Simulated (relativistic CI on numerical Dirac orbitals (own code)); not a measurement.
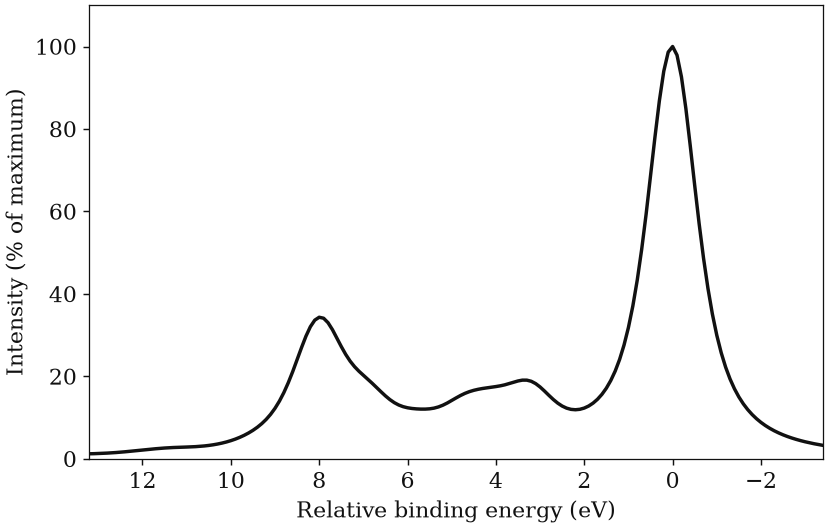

1s photoemission of nominal Mn³⁺ (d⁴) with U_dd = 5.9, U_pd = 7.5, 10Dq = 1.7 (ligand 0.3), V(eg) = 1.85, V(t2g) = −1 eV, final-state hopping scaled by 1. Charge-transfer multiplet model of a cubic metal–ligand cluster, up to 2 ligand holes (L), atomic integrals computed for Dirac–Coulomb–Breit ions and scaled by 0.8, 300 K, Voigt broadening (Lorentzian 1.1 eV, Gaussian 0.6 eV). Energies are counted from the highest peak in the lower part of the range.

> Estimate the charge-transfer energy Δ and the make-up of the ground state.

Δ = 5.3 eV, close to U_dd. The ground state is 76 % d⁴, 23 % d⁵L and 1 % d⁶L², with 4.25 d electrons and S = 2.00. The main maxima lie at 0.0 eV (100), 3.4 eV (19) and 8.0 eV (34), heights in % of the largest.
